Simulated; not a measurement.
## Optical-spectrum calculation of InGa3P4

InGa3P4 (8 atoms in the cell), computed with DFT PBE, scalar-relativistic, plane waves, PAW, no spin polarisation.

The structure was made by a generator, so it may or may not be a known phase.

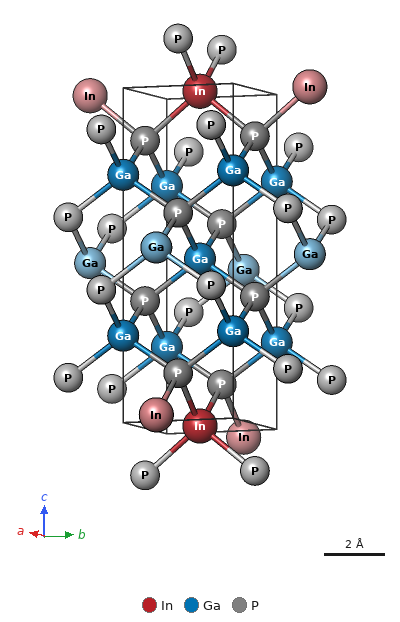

Fig. 1: The input geometry (ball-and-stick view of the cell of the calculation, seen at an oblique angle; neighbours outside the cell are drawn fainter).

## The input
```yaml
crystal:
  lattice:
    - [3.9653661, 0.0, 0.0]
    - [0.0, 3.9653661, 0.0]
    - [0.0, 0.0, 11.2880173]
  atoms:
    - { symbol: In, position: [0.5, 0.5, 0.0] }
    - { symbol: Ga, position: [0.0, 0.0, 0.740242] }
    - { symbol: Ga, position: [0.0, 0.0, 0.259758] }
    - { symbol: Ga, position: [0.5, 0.5, 0.5] }
    - { symbol: P, position: [0.5, 0.0, 0.859139] }
    - { symbol: P, position: [0.0, 0.5, 0.140861] }
    - { symbol: P, position: [0.5, 0.0, 0.37995] }
    - { symbol: P, position: [0.0, 0.5, 0.62005] }
basis:
  ecutwfc: 420
kpoints:
  mp_grid: { grid: [8, 8, 4] }
hamiltonian:
  xc: pbe
scf:
  occupations: { method: gaussian, width: 0.02 }
  n_extra_bands: 32
output:
  forces: false
  stress: false
  eigenvalues: true
  optics: { e_range: [0, 14], sigma: 0.1, nscf_kmesh: { grid: [12, 12, 6] } }
checkpoint:
  read: start.run
  write: ck
  compress: false
  write_wavefunctions: false
  write_every: 100000
```

Machine: 4 threads of Arm Neoverse V2, 24 GiB of memory available, shared host.

Run as:
```bash
dft run input.yaml --threads 4 --pin off --max-ram 8192MiB --backend cpu --events-out ev --progress --plain --runs-dir out
```

## Output
```
Warning: checkpoint.read: basis.xc_grid differs: saved 2, current 1 (points along each axis for each point of the dense box; where the key is left out runs that use forces, runs that use the stress, dielectric runs by a finite field, finite-displacement phonons, runs of phonons.displacement_patterns under a GGA or a meta-GGA, phonons by method: dfpt, dielectric runs by the response, runs on support functions, runs on PAW files under a meta-GGA or a hybrid on one, runs at kind: all_electron or under a hybrid on a GGA, runs under a text's formulas of a gradient, and runs on PAW files that evaluate rPW86 or Becke's exchange or LYP's correlation can take a finer level, which can go by the root key accuracy; a number is taken as typed: the saved number, typed, holds this deck to the state's level, where the deck is accepted there); the SCF iterates at this deck's level from the saved density; a trajectory continued from that state goes on on another energy surface; basis.xc_grid: 2, typed and accepted, keeps it on the saved one
scf.n_extra_bands = 32 over 36 filled bands (N_el = 72.0): the run solves 68 bands
Engine: dft, aarch64-unknown-linux-gnu
Pseudopotentials: kind: paw
Pseudopotential: In, paw, valence charge 13, recommended cutoff 420 eV (normal), In.paw
Pseudopotential: Ga, paw, valence charge 13, recommended cutoff 420 eV (normal), Ga.paw
Pseudopotential: P, paw, valence charge 5, recommended cutoff 420 eV (normal), P.paw
Functional definition: PBE
  parameter kappa = 0.804
  parameter beta = 0.06672455060314922
  exchange = pbe_x(kappa = kappa, mu = beta*pi^2/3)
  correlation = pbe_c(beta = beta)
Crystal: 8 atoms, lattice volume = 177.494 Å³
Basis set: ecut = 420 eV, 3453 PW (Γ)
Bands: 68, of which v1, the nominal top of the filled ones, is band 36 counted from 1 (35 counted from 0)
Symmetry: 8 space group operations
Space group: P-4m2 (ITA 115), of the structure as read, at distance tolerance 5.6e-5 Å
k-points: 45 of 256 (time reversal used)
Non-local potential: In, projectors of the file, l = 0: 2, l = 1: 2, l = 2: 2, l = 3: 2
Non-local potential: Ga, projectors of the file, l = 0: 2, l = 1: 2, l = 2: 3, l = 3: 1
Non-local potential: P, projectors of the file, l = 0: 2, l = 1: 2, l = 2: 2
PAW form: soft (Blöchl's): semilocal exchange-correlation on the pseudo side does not see the compensation charge
PAW one-centre angular grid: In, 590 points (default); XC on 64 Gauss nodes
PAW one-centre angular grid: Ga, 590 points (default); XC on 64 Gauss nodes
PAW one-centre angular grid: P, 110 points (default); XC on 64 Gauss nodes
Initial density: read from a saved state, or passed on in memory by an earlier SCF of this step, an earlier step, the calling program or the single point that the run made first
Initial wavefunctions: pseudopotential atomic-orbital guess
Functional: x = pbe(κ = 0.804, μ = 0.2195149727645171), c = pbe(β = 0.06672455060314922)
iter 1 solved again at ethr=6.28e-7 eV; its pass at ethr=3.10e-3 eV (dr2=4.52e-4 eV) is discarded
SCF iter   1: F=—  HF=-19972.538637 eV  |F-HF|=—  |Δ(HF+E_count)|=         —  Δρ=2.82e-6  dr2=8.44e-9  ethr=6.28e-7  ⟨swp⟩=5.7  Hψ=24883  notcnv=0  defer=2
eigensolver tolerance schedule: the retry pair's looser diagonalisation over-reported the residual by 53598.75 of it (diagonalisation noise at an unbounded share of the residual, at the tolerance the schedule requests for it); recorded, not acted on — ethr = c·dr2/N_el stays at c = 1.0e-1
preconditioner: auto → Resta (q_TF=auto, 2.347 Å⁻¹)  ε∞=2.7  [insulator: Δε(μ)=1.109 eV  Ē_g=18.278 eV  σ=0.020 eV  W_gap=1.00  n_scr=48 (ndim 8)  ℏωp=23.7 eV  f_vac=0.012  D(μ)=0.00/eV (n_scr^D=0)  ε∞_Penn≈2.7]
SCF iter   2: F=—  HF=-19972.538637 eV  |F-HF|=—  |Δ(HF+E_count)|=   2.72e-7  Δρ=2.05e-6  dr2=3.80e-9  ethr=1.17e-11  ⟨swp⟩=4.0  Hψ=6797  notcnv=0
SCF iter   3: F=—  HF=-19972.538637 eV  |F-HF|=—  |Δ(HF+E_count)|=   2.63e-9  Δρ=7.99e-7  dr2=7.73e-10  ethr=5.28e-12  ⟨swp⟩=2.0  Hψ=4448  notcnv=0
SCF iter   4: F=—  HF=-19972.538637 eV  |F-HF|=—  |Δ(HF+E_count)|=   1.86e-9  Δρ=2.93e-7  dr2=1.39e-10  ethr=1.07e-12  ⟨swp⟩=2.0  Hψ=4596  notcnv=0
SCF iter   5: F=—  HF=-19972.538637 eV  |F-HF|=—  |Δ(HF+E_count)|=  2.80e-10  Δρ=1.24e-7  dr2=2.33e-11  ethr=1.00e-12  ⟨swp⟩=2.0  Hψ=4031  notcnv=0
SCF iter   6: F=-19972.538637 eV  HF=-19972.538637 eV  |F-HF|=0.00e0  |Δ(HF+E_count)|=  4.00e-11  Δρ=5.16e-8  dr2=6.40e-12  ethr=1.00e-12  ⟨swp⟩=4.8  Hψ=10892  notcnv=0
SCF 1 converged in 6 iterations: F = -19972.538637 eV  dr2 = 6.40e-12
  greatest PAW one-centre occupation: 0.994 electrons in one spin orbital (limit 2), on the Ga atom at site 1 (counted from 0), in its partial waves of l = 2
```

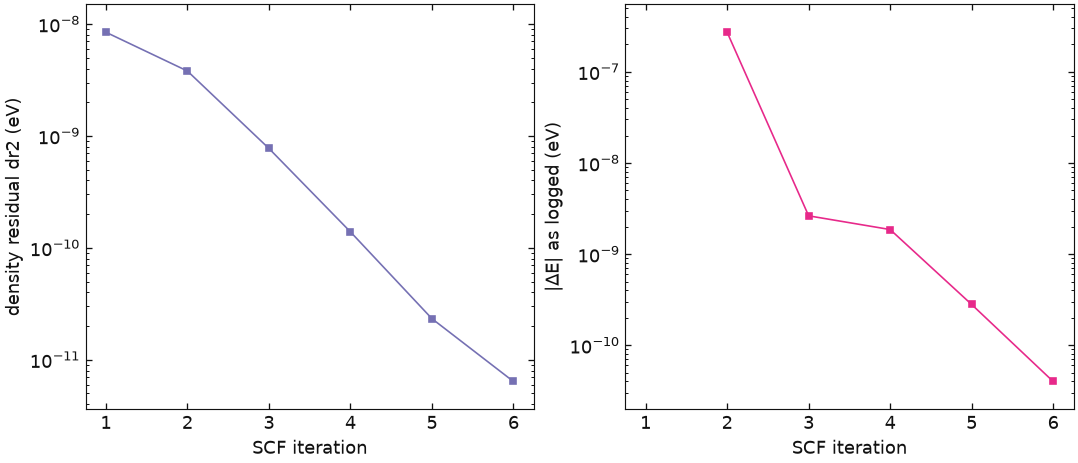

Fig. 2: Convergence of the self-consistent field: density residual dr2 and size of the energy change against the SCF iteration. The residual falls at every step.

```
NSCF: frozen V_eff on 112 k-points
Optics k sum: 0 of 112 k-points
Optics k sum: 6 of 112 k-points
Optics k sum: 12 of 112 k-points
Optics k sum: 17 of 112 k-points
Optics k sum: 23 of 112 k-points
Optics k sum: 28 of 112 k-points
Optics k sum: 34 of 112 k-points
Optics k sum: 40 of 112 k-points
Optics k sum: 45 of 112 k-points
Optics k sum: 51 of 112 k-points
Optics k sum: 56 of 112 k-points
Optics k sum: 62 of 112 k-points
Optics k sum: 68 of 112 k-points
Optics k sum: 73 of 112 k-points
Optics k sum: 79 of 112 k-points
Optics k sum: 84 of 112 k-points
Optics k sum: 90 of 112 k-points
Optics k sum: 96 of 112 k-points
Optics k sum: 101 of 112 k-points
Optics k sum: 107 of 112 k-points
Optics k sum: 112 of 112 k-points
Optics k sum: 0 of 112 k-points
Optics k sum: 6 of 112 k-points
Optics k sum: 12 of 112 k-points
Optics k sum: 17 of 112 k-points
Optics k sum: 23 of 112 k-points
Optics k sum: 28 of 112 k-points
Optics k sum: 34 of 112 k-points
Optics k sum: 40 of 112 k-points
Optics k sum: 45 of 112 k-points
Optics k sum: 51 of 112 k-points
Optics k sum: 56 of 112 k-points
Optics k sum: 62 of 112 k-points
Optics k sum: 68 of 112 k-points
Optics k sum: 73 of 112 k-points
Optics k sum: 79 of 112 k-points
Optics k sum: 84 of 112 k-points
Optics k sum: 90 of 112 k-points
Optics k sum: 96 of 112 k-points
Optics k sum: 101 of 112 k-points
Optics k sum: 107 of 112 k-points
Optics k sum: 112 of 112 k-points
SCF converged after 6 iterations
Free energy (F): -19972.538637 eV
Harris-Foulkes:  -19972.538637 eV  (|F-HF|=0.00e0)
Internal energy: -19972.538637 eV  (E = F + TS)
E sigma→0 (E₀):  -19972.538637 eV
Fermi energy:    7.262507 eV
--- Per-component energies (eV) ---
  E_band       = -250.680161
  E_kinetic    = 868.196642
  E_local      = -8143.334847  (includes V_loc(G=0)·N_el)
  E_nonlocal   = 1778.047047
  E_hartree    = 3665.840178
  E_xc         = -666.712852
  E_vxc        = -514.015396  (∫ρ·V_xc dr)
  E_paw        = -12401.289813  (= ΣΔE_a)
  E_vpaw       = -1571.253793  (= ΣTr[D̂ρ^β])
  E_aug_tail   = -0.000292  (compensation charges beyond the density's cutoff)
  E_ewald      = -5073.284700
  E_smearing   = -0.000000  (= −TS)
  E_closure    = 0.000000  (closes the sum)
  Σ components = -19972.538637   (vs F -19972.538637, Δ=0.00e0)
--- Band table (eV; the first three rows and the last of 45) ---
  k-point 0: bands = ["-7.9232", "-7.8962", "-7.8481", "-7.8328", "-7.8328", "-7.8183", "-7.8183", "-7.7876", "-7.7876", "-7.7832", "-7.7768", "-7.7537", "-7.7477", "-7.7451", "-7.7243", "-7.5818", "-7.4097", "-7.4097", "-7.3382", "-7.3173", "-5.3619", "-4.4831", "-4.2405", "-2.6786", "0.3076", "3.0453", "3.0643", "4.1208", "4.1208", "4.9556", "4.9556", "5.3354", "5.3354", "6.5937", "6.7081", "6.7081", "7.8167", "8.3399", "8.4325", "8.9875", "9.1040", "10.0709", "10.3019", "10.6238", "10.6238", "10.6848", "13.1030", "13.1030", "13.3285", "13.3285", "13.5426", "14.4189", "15.2713", "16.1714", "16.2514", "16.6742", "16.6742", "16.8434", "17.1089", "17.4268", "18.2939", "18.5115", "18.7362", "18.7362", "18.9615", "19.0663", "19.0986", "19.0986"]
  k-point 1: bands = ["-7.9222", "-7.8981", "-7.8470", "-7.8324", "-7.8324", "-7.8189", "-7.8189", "-7.7874", "-7.7874", "-7.7830", "-7.7771", "-7.7537", "-7.7477", "-7.7451", "-7.7243", "-7.5822", "-7.4097", "-7.4097", "-7.3381", "-7.3174", "-5.3104", "-4.7647", "-3.8694", "-2.8846", "0.5844", "2.1125", "4.0372", "4.1656", "4.1656", "4.7361", "4.7361", "5.6311", "5.6311", "5.9959", "6.5515", "6.5515", "8.3047", "8.3540", "8.4254", "9.0397", "9.2548", "9.9133", "10.1095", "10.5271", "10.8559", "10.8559", "12.2842", "12.2842", "13.7239", "14.2101", "14.2101", "14.7908", "15.6101", "15.7157", "16.1755", "16.1755", "16.1912", "16.7390", "16.7506", "17.5786", "17.6643", "18.4099", "18.7145", "18.8316", "18.8316", "19.6983", "19.6983", "19.8805"]
  k-point 2: bands = ["-7.9211", "-7.9002", "-7.8459", "-7.8320", "-7.8320", "-7.8196", "-7.8196", "-7.7872", "-7.7872", "-7.7827", "-7.7774", "-7.7537", "-7.7476", "-7.7452", "-7.7243", "-7.5825", "-7.4097", "-7.4097", "-7.3380", "-7.3174", "-5.2237", "-4.9593", "-3.4197", "-3.2852", "1.2330", "1.2774", "4.2327", "4.2327", "4.5719", "4.5719", "5.0072", "5.0590", "5.9578", "5.9578", "6.2881", "6.2881", "8.3320", "8.3357", "8.9200", "9.1077", "9.4836", "9.5580", "10.0007", "10.2436", "11.3692", "11.3692", "11.5622", "11.5622", "14.1776", "14.8196", "15.1452", "15.1452", "15.3018", "15.3018", "15.4969", "16.1812", "16.2147", "16.4683", "16.5787", "16.6729", "17.7470", "18.2740", "18.9448", "19.1449", "19.1449", "19.2978", "19.2978", "20.0428"]
  k-point 44: bands = ["-7.9241", "-7.9241", "-7.8917", "-7.8917", "-7.7916", "-7.7899", "-7.7873", "-7.7873", "-7.7760", "-7.7748", "-7.7665", "-7.7631", "-7.7573", "-7.7394", "-7.7332", "-7.5070", "-7.5070", "-7.3818", "-7.3516", "-7.2893", "-2.7538", "-2.7538", "-2.5155", "-2.5155", "0.1033", "0.1426", "0.1698", "1.2452", "3.6184", "3.7302", "3.7693", "3.7693", "3.8564", "3.8873", "3.8944", "3.8944", "9.3563", "9.3563", "9.4590", "9.4837", "9.4837", "9.5187", "9.6760", "9.7691", "14.5162", "14.5162", "14.6212", "14.6794", "14.7899", "14.9412", "14.9964", "14.9964", "17.2080", "17.3061", "17.3342", "17.8231", "17.8231", "18.0074", "18.3371", "18.3371", "18.8972", "19.2837", "19.2837", "19.7467", "19.7467", "19.7471", "19.8798", "19.9752"]
```

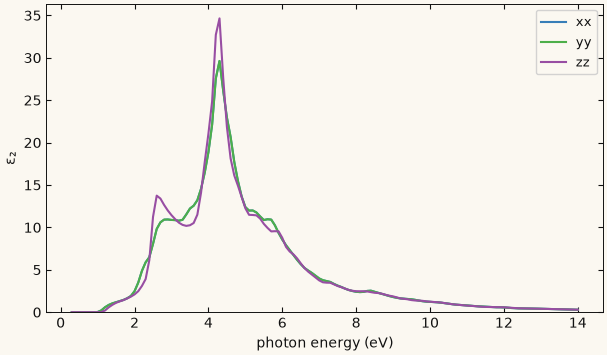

Fig. 3: Imaginary part of the dielectric function from interband transitions of independent particles. Its largest value, about 31 on average over the axes, is at 4.3 eV.

## Key numbers

| quantity | value |
| --- | --- |
| outcome | converged |
| space group (tolerance 0.01 Å) | P-4m2 (115) |
| electrons treated | 72 |
| free energy | −19972.5386 eV |
| Fermi energy | 7.263 eV |
| gap on the k-point mesh | 1.11 eV |
| wall time | 3.3 min (CPU time 11 min) |
| peak memory | 3.1 GiB |
